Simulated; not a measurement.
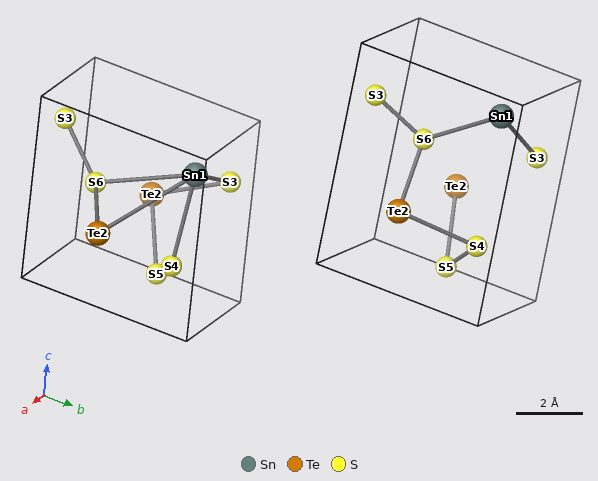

Two geometries of solid SnTeS4 (built on the WOF4-79 type type), drawn at one scale. One is the start of a relaxation, the other its converged end. The picture is a ball-and-stick view of the cell of the calculation, reduced to other axes, seen slightly off an axis. Lengths and directions refer to the drawn axes.

Computed with an electronic-structure code, DFT, PBEsol, plane waves, PAW. Set-up: plane-wave cutoff 420 eV; k-point mesh 4 × 4 × 4; occupations fermi dirac; smearing width 0.05 eV; no spin polarisation; cell and atoms relaxed; force threshold 0.01 eV/Å; at most 120 steps.

**Which one is relaxed?**

The right one is the relaxed one. Case: shaken. Over 51 accepted moves (57 points after the start) the energy falls by 568 meV per atom. Largest force component: 13 eV/Å at the start, 0.0066 eV/Å at the end. The pressure goes from 10.92 to 0.00 GPa. The line search rejected the trial steps at points 25, 34, 49 of the run. The SCF was repeated 3 times at an unchanged geometry on a basis and grid sized afresh for the cell, which shifted the energy by 5.2 meV per atom at most. S6 moves most relative to the cell: 0.79 Å along [1 3 3]. By element the largest moves are S 0.79 Å, Te 0.71 Å, Sn 0.61 Å. The volume changes by +3.6 %, with a 5.515 → 4.571 Å (−17.1 %), b 5.565 → 5.470 Å (−1.7 %), c 5.645 → 6.923 Å (+22.6 %), α 102.8° → 100.2°, β 111.2° → 100.7°, γ 113.6° → 120.6°. Some distances before and after: Te2–S5 3.357 → 4.797 Å, Sn1–S4 3.019 → 4.362 Å, Sn1–S6 2.987 → 4.282 Å, Te2–S3 3.120 → 3.963 Å. Among the angles between lasting bonds that change: Sn1–S5–Te2 68.4° → 88.2°, Te2–S5–S4 114.9° → 96.3°, S3–Sn1–S5 81.6° → 97.8°. The space group stays P1 (No. 1). Cost: 2 min on 2 threads of AMD EPYC 9R45 96-Core Processor (Zen 5) (shared host), peak memory 0.55 GiB.
